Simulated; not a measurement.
# NbB3: one candidate structure, part 4 of 4

Aim: relax NbB3 from this start, Cu3Au (L1_2) type (Pm-3m, No. 221), and see where it ends.

DFT PBE, scalar-relativistic, plane waves, PAW. Earlier steps stand in the parts before.

## 8. Probe: one point at the start (the lower structure)

The input, input.yaml:

```yaml
crystal:
  lattice:
    - [2.9780408314, 0.0, 0.0]
    - [0.0, 2.9641029545, 0.0]
    - [-0.0510501944, 0.0, 4.0361224268]
  atoms:
    - { symbol: Nb, position: [0.9966890799, 0.0, 0.0828052314] }
    - { symbol: B, position: [0.5376746208, 0.0, 0.5551522361] }
    - { symbol: B, position: [0.4878273915, 0.5, 0.8049227667] }
    - { symbol: B, position: [0.9778089079, 0.5, 0.5571197659] }
basis:
  ecutwfc: 420
kpoints:
  mp_grid: { grid: [6, 6, 4] }
hamiltonian:
  xc: pbe
scf:
  occupations: { method: gaussian, width: 0.1 }
  lower_state_search: "off"
output:
  forces: true
  stress: true
  eigenvalues: true
```

Started as:

```console
$ dft run input.yaml --threads 1 --pin off --max-ram 2560MiB --backend cpu --events-out ev --progress --plain --runs-dir out
```

The log of the run (excerpt; [...] marks lines left out):

```text
[...]
SCF converged after 6 iterations
Free energy (F): -5020.633143 eV
[...]
E sigma→0 (E₀):  -5020.630676 eV
Entropy (-TS):   -0.004933 eV (-1.233 meV/atom)
Fermi energy:    15.735054 eV
[...]
--- Forces (eV/Å), atoms counted from 1 ---
  atom   1  Nb     0.07581038     0.00000000    -0.00545491
  atom   2  B      0.01956092     0.00000000    -0.00384577
  atom   3  B     -0.01701518     0.00000000     0.05324936
  atom   4  B     -0.07836007     0.00000000    -0.04396792
[...]
--- Stress (GPa, compression-positive) ---
        0.044832       0.000000      -0.590179
        0.000000       0.925948       0.000000
       -0.590179       0.000000      -1.050573
  P = ⅓ Tr σ = -0.0266 GPa (-0.266 kbar)
--- Band table (eV; the first three rows and the last of 56) ---
  k-point 0: bands = ["-39.2959", "-15.5708", "-15.0562", "-15.0383", "0.9827", "9.7139", "11.2253", "11.8603", "11.9194", "12.1545", "16.1217", "16.2503", "17.1564", "18.6991", "18.9454"]
[...]
```

It took 2.4 s on 1 thread of Intel Xeon Platinum 8375C at 2.90GHz (Ice Lake), shared host; peak memory 0.37 GiB.

From the probe: pressure 0.0 GPa, largest force 0.09 eV/Å, gap on this mesh none (metal). By this gap the next run takes a mesh of 16×16×12.

## 9. The relaxation (the lower structure)

input.yaml, as its differences from that of step 8:

```diff
@@ -13,3 +13,3 @@
 kpoints:
-  mp_grid: { grid: [6, 6, 4] }
+  mp_grid: { grid: [16, 16, 12] }
 hamiltonian:
@@ -18,3 +18,2 @@
   occupations: { method: gaussian, width: 0.1 }
-  lower_state_search: "off"
 output:
@@ -23 +22,6 @@
   eigenvalues: true
+relax:
+  adjacent_minimum: "off"
+  f_tol: 0.01
+  max_steps: 80
+  cell: { stress_tol: 0.05 }
```

Started as:

```console
$ dft run input.yaml --threads 1 --pin off --max-ram 2560MiB --backend cpu --events-out ev --progress --plain --runs-dir out
```

The log of the run:

```text
Warning: RAYON_NUM_THREADS=1 ignored (pool sized by the plan → 1); use --threads N
Engine: dft, x86_64-unknown-linux-gnu
Pseudopotentials: kind: paw
Pseudopotential: Nb, paw, valence charge 13, recommended cutoff 420 eV (normal), Nb.paw
Pseudopotential: B, paw, valence charge 3, recommended cutoff 420 eV (normal), B.paw
Functional definition: PBE
  parameter kappa = 0.804
  parameter beta = 0.06672455060314922
  exchange = pbe_x(kappa = kappa, mu = beta*pi^2/3)
  correlation = pbe_c(beta = beta)
Crystal: 4 atoms, lattice volume = 35.628 Å³
Basis set: ecut = 420 eV, 675 PW (Γ), exchange–correlation on 40×40×54 points (8 copies of the dense FFT grid, shifted against one another)
Bands: 15, of which v1, the nominal top of the filled ones, is band 11 counted from 1 (10 counted from 0)
Symmetry: 2 space group operations
Space group: Pm (ITA 6), of the structure as read, at distance tolerance 3.3e-5 Å
k-points: 882 of 3072 (time reversal used)
Non-local potential: Nb, projectors of the file, l = 0: 3, l = 1: 2, l = 2: 2, l = 3: 1
Non-local potential: B, projectors of the file, l = 0: 2, l = 1: 2, l = 2: 1
PAW form: soft (Blöchl's): semilocal exchange-correlation on the pseudo side does not see the compensation charge
PAW one-centre angular grid: Nb, 590 points (default); XC on 64 Gauss nodes
PAW one-centre angular grid: B, 110 points (default); XC on 64 Gauss nodes
Initial density: superposition of atomic densities (neutral atoms: chi_scale 0, normalization atom), corrected by the library's trained network
Initial wavefunctions: pseudopotential atomic-orbital guess
Functional: x = pbe(κ = 0.804, μ = 0.2195149727645171), c = pbe(β = 0.06672455060314922)
SCF iter   1: F=—  HF=-5020.641188 eV  |F-HF|=—  |Δ(HF+E_count)|=         —  Δρ=7.62e-3  dr2=1.54e-2  ethr=1.77e-3  ⟨swp⟩=5.5  Hψ=70357  notcnv=0
preconditioner: auto → none  [metal: Δε(μ)=0.003 eV  Ē_g=8.641 eV  σ=0.100 eV  W_gap=0.01  n_scr=6 (ndim 8)  ℏωp=23.3 eV  f_vac=0.000  D(μ)=0.91/eV (n_scr^D=6)  sad-step TF]
SCF iter   2: F=—  HF=-5020.639117 eV  |F-HF|=—  |Δ(HF+E_count)|=   2.07e-3  Δρ=4.42e-3  dr2=5.54e-3  ethr=6.99e-5  ⟨swp⟩=1.0  Hψ=20294  notcnv=0
SCF iter   3: F=—  HF=-5020.638214 eV  |F-HF|=—  |Δ(HF+E_count)|=   9.03e-4  Δρ=3.08e-4  dr2=4.07e-5  ethr=2.52e-5  ⟨swp⟩=2.0  Hψ=18545  notcnv=0
SCF iter   4: F=—  HF=-5020.638256 eV  |F-HF|=—  |Δ(HF+E_count)|=   4.17e-5  Δρ=1.37e-4  dr2=1.55e-5  ethr=1.85e-7  ⟨swp⟩=2.0  Hψ=21930  notcnv=0
SCF iter   5: F=—  HF=-5020.638252 eV  |F-HF|=—  |Δ(HF+E_count)|=   3.66e-6  Δρ=5.21e-5  dr2=1.22e-6  ethr=7.02e-8  ⟨swp⟩=2.0  Hψ=17784  notcnv=0
SCF iter   6: F=—  HF=-5020.638252 eV  |F-HF|=—  |Δ(HF+E_count)|=   3.19e-7  Δρ=1.64e-5  dr2=1.03e-7  ethr=5.56e-9  ⟨swp⟩=2.2  Hψ=18882  notcnv=0
SCF iter   7: F=-5020.638252 eV  HF=-5020.638252 eV  |F-HF|=3.70e-10  |Δ(HF+E_count)|=   1.74e-8  Δρ=3.69e-6  dr2=3.18e-9  ethr=4.55e-10  ⟨swp⟩=4.3  Hψ=43817  notcnv=0
SCF 1 converged in 7 iterations: F = -5020.638252 eV  dr2 = 3.18e-9
relax step   1: F+E_penalty+E_count = -5020.63825172 eV  Δ(F+E_penalty+E_count) = +0.000e0 eV  max|allowed force component| = 3.968e-2 eV/Å  Δτ_max = 0.0000 Å  P = +0.013 GPa  Ω = 35.628 Å³  (7 SCF iters, dr2 threshold 1.00e-7 eV, accepted)
Crystal: 4 atoms, lattice volume = 35.634 Å³
Initial density: handed on by an earlier stage of this run
Initial wavefunctions: those handed on with the density
iter 1 solved again at ethr=2.59e-7 eV; its pass at ethr=3.10e-3 eV (dr2=5.69e-5 eV) is discarded
SCF iter   1: F=—  HF=-5020.638337 eV  |F-HF|=—  |Δ(HF+E_count)|=         —  Δρ=3.81e-4  dr2=5.66e-5  ethr=2.59e-7  ⟨swp⟩=2.2  Hψ=83180  notcnv=0
preconditioner: auto → none  [metal: Δε(μ)=0.005 eV  Ē_g=8.622 eV  σ=0.100 eV  W_gap=0.03  n_scr=6 (ndim 8)  ℏωp=23.3 eV  f_vac=0.000  D(μ)=0.91/eV (n_scr^D=6)]
SCF iter   2: F=—  HF=-5020.638359 eV  |F-HF|=—  |Δ(HF+E_count)|=   2.22e-5  Δρ=1.65e-4  dr2=5.11e-6  ethr=2.57e-7  ⟨swp⟩=2.0  Hψ=18165  notcnv=0
SCF iter   3: F=—  HF=-5020.638359 eV  |F-HF|=—  |Δ(HF+E_count)|=   4.19e-7  Δρ=7.74e-5  dr2=9.40e-7  ethr=2.32e-8  ⟨swp⟩=2.2  Hψ=19093  notcnv=0
iter 4 did not close the SCF: its close was put off for the readings that it lacked (scf_convergence_deferred on its scf_iter line)
SCF iter   4: F=-5020.638359 eV  HF=-5020.638359 eV  |F-HF|=1.42e-8  |Δ(HF+E_count)|=   3.21e-8  Δρ=1.20e-5  dr2=3.54e-8  ethr=4.27e-9  ⟨swp⟩=2.3  Hψ=18957  notcnv=0
iter 5 did not close the SCF: its close was put off for the readings that it lacked (scf_convergence_deferred on its scf_iter line)
SCF iter   5: F=-5020.638359 eV  HF=-5020.638359 eV  |F-HF|=1.14e-10  |Δ(HF+E_count)|=   1.12e-9  Δρ=2.68e-6  dr2=8.25e-10  ethr=1.61e-10  ⟨swp⟩=2.3  Hψ=20767  notcnv=0
SCF iter   6: F=-5020.638359 eV  HF=-5020.638359 eV  |F-HF|=1.36e-11  |Δ(HF+E_count)|=  2.96e-10  Δρ=6.72e-7  dr2=3.78e-11  ethr=3.75e-12  ⟨swp⟩=1.2  Hψ=38862  notcnv=0
SCF 2 converged in 6 iterations: F = -5020.638359 eV  dr2 = 3.78e-11
relax step   2: F+E_penalty+E_count = -5020.63835896 eV  Δ(F+E_penalty+E_count) = -1.072e-4 eV  max|allowed force component| = 2.739e-2 eV/Å  Δτ_max = 0.0032 Å  P = -0.029 GPa  Ω = 35.634 Å³  energy of the carried Pulay correction = -7.924e-6 eV  (6 SCF iters, dr2 threshold 9.84e-8 eV, accepted)
iter 1 solved again at ethr=9.19e-8 eV; its pass at ethr=3.10e-3 eV (dr2=2.02e-5 eV) is discarded
SCF iter   1: F=—  HF=-5020.638395 eV  |F-HF|=—  |Δ(HF+E_count)|=         —  Δρ=2.14e-4  dr2=2.12e-5  ethr=9.19e-8  ⟨swp⟩=2.0  Hψ=83195  notcnv=0
preconditioner: auto → none  [metal: Δε(μ)=0.007 eV  Ē_g=8.622 eV  σ=0.100 eV  W_gap=0.04  n_scr=6 (ndim 8)  ℏωp=23.3 eV  f_vac=0.000  D(μ)=0.90/eV (n_scr^D=6)]
SCF iter   2: F=—  HF=-5020.638421 eV  |F-HF|=—  |Δ(HF+E_count)|=   2.59e-5  Δρ=6.25e-5  dr2=1.10e-6  ethr=9.19e-8  ⟨swp⟩=2.0  Hψ=18932  notcnv=0
iter 3 did not close the SCF: its close was put off for the readings that it lacked (scf_convergence_deferred on its scf_iter line)
SCF iter   3: F=-5020.638421 eV  HF=-5020.638421 eV  |F-HF|=2.21e-9  |Δ(HF+E_count)|=   2.91e-7  Δρ=1.59e-5  dr2=3.93e-8  ethr=4.98e-9  ⟨swp⟩=2.6  Hψ=19383  notcnv=0
iter 4 did not close the SCF: its close was put off for the readings that it lacked (scf_convergence_deferred on its scf_iter line)
SCF iter   4: F=-5020.638421 eV  HF=-5020.638421 eV  |F-HF|=2.76e-10  |Δ(HF+E_count)|=   1.38e-9  Δρ=3.62e-6  dr2=1.85e-9  ethr=1.78e-10  ⟨swp⟩=2.1  Hψ=20792  notcnv=0
iter 5 did not close the SCF: its close was put off for the readings that it lacked (scf_convergence_deferred on its scf_iter line)
SCF iter   5: F=-5020.638421 eV  HF=-5020.638421 eV  |F-HF|=1.13e-10  |Δ(HF+E_count)|=  5.28e-10  Δρ=5.57e-7  dr2=1.59e-10  ethr=8.42e-12  ⟨swp⟩=2.2  Hψ=18470  notcnv=0
SCF iter   6: F=-5020.638421 eV  HF=-5020.638421 eV  |F-HF|=1.00e-11  |Δ(HF+E_count)|=  2.27e-11  Δρ=2.09e-7  dr2=1.67e-11  ethr=1.00e-12  ⟨swp⟩=1.0  Hψ=35554  notcnv=0
SCF 3 converged in 6 iterations: F = -5020.638421 eV  dr2 = 1.67e-11
relax step   3: F+E_penalty+E_count = -5020.63842074 eV  Δ(F+E_penalty+E_count) = -6.179e-5 eV  max|allowed force component| = 2.351e-2 eV/Å  Δτ_max = 0.0011 Å  P = -0.009 GPa  Ω = 35.634 Å³  energy of the carried Pulay correction = -8.630e-6 eV  (6 SCF iters, dr2 threshold 8.54e-8 eV, accepted)
[... 12 lines left out ...]
relax step   4: F+E_penalty+E_count = -5020.63850349 eV  Δ(F+E_penalty+E_count) = -8.274e-5 eV  max|allowed force component| = 2.003e-2 eV/Å  Δτ_max = 0.0032 Å  P = -0.004 GPa  Ω = 35.641 Å³  energy of the carried Pulay correction = -1.841e-5 eV  (6 SCF iters, dr2 threshold 3.45e-8 eV, accepted)
[... 12 lines left out ...]
relax step   5: F+E_penalty+E_count = -5020.63861939 eV  Δ(F+E_penalty+E_count) = -1.159e-4 eV  max|allowed force component| = 2.021e-2 eV/Å  Δτ_max = 0.0067 Å  P = -0.012 GPa  Ω = 35.657 Å³  energy of the carried Pulay correction = -3.929e-5 eV  (6 SCF iters, dr2 threshold 9.17e-8 eV, accepted)
[... 12 lines left out ...]
relax step   6: F+E_penalty+E_count = -5020.63877132 eV  Δ(F+E_penalty+E_count) = -1.519e-4 eV  max|allowed force component| = 2.782e-2 eV/Å  Δτ_max = 0.0197 Å  P = -0.002 GPa  Ω = 35.694 Å³  energy of the carried Pulay correction = -8.873e-5 eV  (6 SCF iters, dr2 threshold 3.69e-7 eV, accepted)
[... 13 lines left out ...]
relax step   7: F+E_penalty+E_count = -5020.63888742 eV  Δ(F+E_penalty+E_count) = -1.161e-4 eV  max|allowed force component| = 8.778e-3 eV/Å  Δτ_max = 0.0022 Å  P = -0.035 GPa  Ω = 35.701 Å³  energy of the carried Pulay correction = -9.886e-5 eV  (6 SCF iters, dr2 threshold 3.09e-7 eV, accepted)
[... 13 lines left out ...]
relax step   8: F+E_penalty+E_count = -5020.63890133 eV  Δ(F+E_penalty+E_count) = -1.391e-5 eV  max|allowed force component| = 2.485e-3 eV/Å  Δτ_max = 0.0003 Å  P = +0.001 GPa  Ω = 35.695 Å³  energy of the carried Pulay correction = -9.074e-5 eV  (6 SCF iters, dr2 threshold 3.11e-8 eV, accepted)
Initial wavefunctions: pseudopotential atomic-orbital guess (no wavefunctions were taken with the density)
iter 1 solved again at ethr=3.57e-8 eV; its pass at ethr=3.10e-3 eV (dr2=7.86e-6 eV) is discarded
SCF iter   1: F=—  HF=-5020.638968 eV  |F-HF|=—  |Δ(HF+E_count)|=         —  Δρ=1.49e-5  dr2=7.19e-9  ethr=3.57e-8  ⟨swp⟩=3.5  Hψ=106747  notcnv=0
SCF iter   2: F=—  HF=-5020.639001 eV  |F-HF|=—  |Δ(HF+E_count)|=   3.30e-5  Δρ=7.65e-6  dr2=1.92e-9  ethr=3.27e-11  ⟨swp⟩=2.2  Hψ=23366  notcnv=0
SCF iter   3: F=—  HF=-5020.639001 eV  |F-HF|=—  |Δ(HF+E_count)|=   1.57e-8  Δρ=5.98e-7  dr2=1.42e-10  ethr=8.73e-12  ⟨swp⟩=2.0  Hψ=19383  notcnv=0
iter 4 did not close the SCF: its close was put off for the readings that it lacked (scf_convergence_deferred on its scf_iter line)
SCF iter   4: F=-5020.639001 eV  HF=-5020.639001 eV  |F-HF|=4.55e-12  |Δ(HF+E_count)|=  3.18e-11  Δρ=2.05e-7  dr2=8.45e-12  ethr=1.00e-12  ⟨swp⟩=2.5  Hψ=19375  notcnv=0
iter 5 did not close the SCF: its close was put off for the readings that it lacked (scf_convergence_deferred on its scf_iter line)
SCF iter   5: F=-5020.639001 eV  HF=-5020.639001 eV  |F-HF|=9.09e-13  |Δ(HF+E_count)|=  1.82e-12  Δρ=4.79e-8  dr2=4.28e-13  ethr=1.00e-12  ⟨swp⟩=1.0  Hψ=13230  notcnv=0
iter 6 did not close the SCF: its close was put off for the readings that it lacked (scf_convergence_deferred on its scf_iter line)
SCF iter   6: F=-5020.639001 eV  HF=-5020.639001 eV  |F-HF|=9.09e-13  |Δ(HF+E_count)|=  9.09e-13  Δρ=1.52e-8  dr2=9.08e-14  ethr=1.00e-12  ⟨swp⟩=1.0  Hψ=13230  notcnv=0
iter 7 did not close the SCF: its close was put off for the readings that it lacked (scf_convergence_deferred on its scf_iter line)
SCF iter   7: F=-5020.639001 eV  HF=-5020.639001 eV  |F-HF|=2.73e-12  |Δ(HF+E_count)|=  9.09e-13  Δρ=5.77e-9  dr2=5.49e-15  ethr=1.00e-12  ⟨swp⟩=1.0  Hψ=13230  notcnv=0
SCF iter   8: F=-5020.639001 eV  HF=-5020.639001 eV  |F-HF|=0.00e0  |Δ(HF+E_count)|=  1.82e-12  Δρ=1.60e-9  dr2=2.70e-16  ethr=1.00e-12  ⟨swp⟩=1.1  Hψ=30125  notcnv=0
SCF 9 converged in 8 iterations: F = -5020.639001 eV  dr2 = 2.70e-16
relax step   9: F+E_penalty+E_count = -5020.63900061 eV  Δ(F+E_penalty+E_count) = -9.928e-5 eV  max|allowed force component| = 2.389e-3 eV/Å  Δτ_max = 0.0000 Å  P = +0.005 GPa  Ω = 35.695 Å³  stress off target by 1.62e-2 GPa  SCF on the basis re-selected at this cell (its energy is not comparable with the rows above)  (8 SCF iters)
basis re-selected at this cell: Δ(F+E_penalty+E_count) = -9.928e-5 eV, ΔP = +0.004 GPa vs the last step (what re-selecting the basis moved, of the pressure what is left beyond the Pulay correction that the steps carried, after the strain that the cell walked since its last selection, with what the two solves' SCF thresholds leave and, on support functions, any second-order correction that the steps lacked; it is no measure of the basis error at this ecutwfc). This SCF's stress stands 1.62e-2 GPa from its target on what of the cell is left free (relax.cell.stress_tol is 5.00e-2 GPa) and its largest allowed force component is 2.39e-3 eV/Å (relax.f_tol is 1.00e-2 eV/Å): within both
SCF converged after 8 iterations
Free energy (F): -5020.639001 eV
Harris-Foulkes:  -5020.639001 eV  (|F-HF|=0.00e0)
Internal energy: -5020.634701 eV  (E = F + TS)
E sigma→0 (E₀):  -5020.636851 eV
Entropy (-TS):   -0.004300 eV (-1.075 meV/atom)
Fermi energy:    15.761300 eV
--- Per-component energies (eV) ---
  E_band       = -30.024609
  E_kinetic    = 543.615042
  E_local      = -812.620738  (includes V_loc(G=0)·N_el)
  E_nonlocal   = 152.003829
  E_hartree    = 266.017832
  E_xc         = -273.943998
  E_vxc        = -330.178586  (∫ρ·V_xc dr)
  E_paw        = -3308.657709  (= ΣΔE_a)
  E_vpaw       = -114.879819  (= ΣTr[D̂ρ^β])
  E_aug_tail   = -0.000000  (compensation charges beyond the density's cutoff)
  E_ewald      = -1587.048959
  E_smearing   = -0.004300  (= −TS)
  E_closure    = -0.000000  (closes the sum)
  Σ components = -5020.639001   (vs F -5020.639001, Δ=0.00e0)
--- Forces (eV/Å), atoms counted from 1 ---
  atom   1  Nb     0.00038590    -0.00000000    -0.00220926
  atom   2  B      0.00041986    -0.00000000    -0.00007386
  atom   3  B     -0.00115335     0.00000000     0.00238926
  atom   4  B      0.00034761     0.00000000    -0.00010613
  max |Σ_I F_I| component: 1.34e-8 eV/Å
--- Stress (GPa, compression-positive) ---
        0.010341      -0.000000      -0.010191
       -0.000000       0.007831       0.000000
       -0.010191       0.000000      -0.001688
  P = ⅓ Tr σ = 0.0055 GPa (0.055 kbar)
--- Band table (eV; the first three rows and the last of 882) ---
  k-point 0: bands = ["-39.3375", "-15.6097", "-15.1065", "-15.0829", "0.9605", "9.6802", "11.1941", "11.8070", "11.8984", "12.1253", "16.0154", "16.2153", "17.0523", "18.6382", "18.9514"]
  k-point 1: bands = ["-39.3373", "-15.6143", "-15.1062", "-15.0825", "1.0142", "9.3714", "11.4285", "11.7284", "11.8355", "12.1258", "16.1638", "16.3790", "17.2283", "18.6424", "18.7999"]
  k-point 2: bands = ["-39.3370", "-15.6267", "-15.1053", "-15.0816", "1.1672", "8.7467", "11.5333", "11.5847", "11.9414", "12.1445", "16.5654", "16.8261", "17.6901", "18.5021", "18.6540"]
  k-point 881: bands = ["-39.1960", "-15.7109", "-15.6862", "-15.4646", "5.8854", "7.0143", "7.2154", "9.6294", "9.9427", "13.9772", "13.9954", "16.5964", "19.2098", "19.2237", "20.4588"]
--- Relaxed structure (8 steps of the walk, 8 accepted, 1 SCFs on fresh bases) ---
  F+E_penalty+E_count = -5020.63900061 eV   max|allowed force component| = 2.389e-3 eV/Å   (the final SCF, on the basis selected at the relaxed cell)
  cell:  # Å, volume = 35.6951 Å³
    - [2.986886169169073, 0.0, -0.006608206192097639]
    - [0.0, 2.9650011199312893, 0.0]
    - [-0.060157888673197046, 0.0, 4.030691098849165]
  atoms:
    - { symbol: Nb, position: [0.9970974937118134, 0.0, 0.08310628931537735] }
    - { symbol: B, position: [0.5476997516141647, 0.0, 0.5548888718221564] }
    - { symbol: B, position: [0.48442210331789115, 0.4999999999999999, 0.8041912556805478] }
    - { symbol: B, position: [0.9707806514561306, 0.4999999999999999, 0.5578135832819183] }
```

Wall time 6.3 min (1 thread of Intel Xeon Platinum 8375C at 2.90GHz (Ice Lake), shared host); peak memory 0.89 GiB.

Relaxation path:

| step | E - E(step 1) (eV/cell) | largest force component (eV/Å) | pressure (GPa) | volume (Å³) |
| --- | --- | --- | --- | --- |
| 1 | 0.0000 | 0.0397 | 0.01 | 35.63 |
| 2 | -0.0001 | 0.0274 | -0.03 | 35.63 |
| 3 | -0.0002 | 0.0235 | -0.01 | 35.63 |
| 4 | -0.0003 | 0.0200 | 0.00 | 35.64 |
| 5 | -0.0004 | 0.0202 | -0.01 | 35.66 |
| 6 | -0.0005 | 0.0278 | 0.00 | 35.69 |
| 7 | -0.0006 | 0.0088 | -0.03 | 35.70 |
| 8 | -0.0006 | 0.0025 | 0.00 | 35.70 |
| 9 | -0.0007 | 0.0024 | 0.01 | 35.70 |

Step 1 is the start. Step 9 repeats the geometry before it on a plane-wave basis chosen anew for that cell, so its energy need not be comparable with the rows above.

|  | before | after | change |
| --- | --- | --- | --- |
| a (Å) | 2.978 | 2.987 | +0.3 % |
| b (Å) | 2.964 | 2.965 | 0.0 % |
| c (Å) | 4.036 | 4.031 | -0.1 % |
| β (°) | 90.72 | 90.98 | +0.3 % |
| volume (Å³/atom) | 8.91 | 8.92 | +0.2 % |
| shortest distance (Å) | 1.780 | 1.774 | -0.3 % |
| space group (0.01 Å) | Pm | Pm | same |

The run keeps the 2 symmetry operations of the start, so it could not have lowered the symmetry.

## 10. What came out

The summary covers parts 1 to 4.

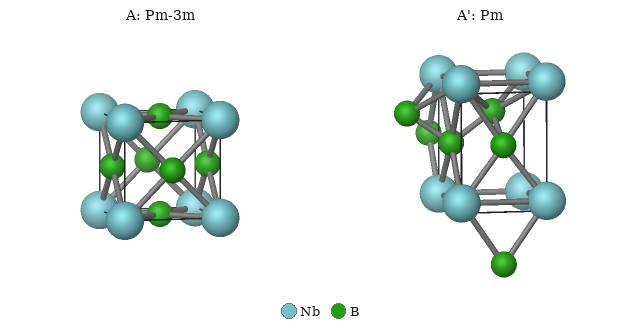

The relaxed structures, one cell each, at one scale.

Formation energies count from the elements, computed with the same settings in runs not shown here.

| candidate | start | space group at the end | atoms | volume (Å³/atom) | energy above the lowest (meV/atom) | gap on the mesh (eV) | formation energy (eV/atom) |
| --- | --- | --- | --- | --- | --- | --- | --- |
| A' | from a rattle test | Pm | 4 | 8.92 | 0.0 | 0.00 | -0.152 |
| A | Cu3Au (L1_2) type (Pm-3m, No. 221) | Pm-3m | 4 | 9.11 | 659.2 | 0.00 | +0.507 |

A' (Pm) is lowest, 659 meV/atom under A. Other structures, not tried here, may lie lower. With -0.15 eV/atom the lowest lies under the elements, which doesn't yet make it stable against other compounds of them.
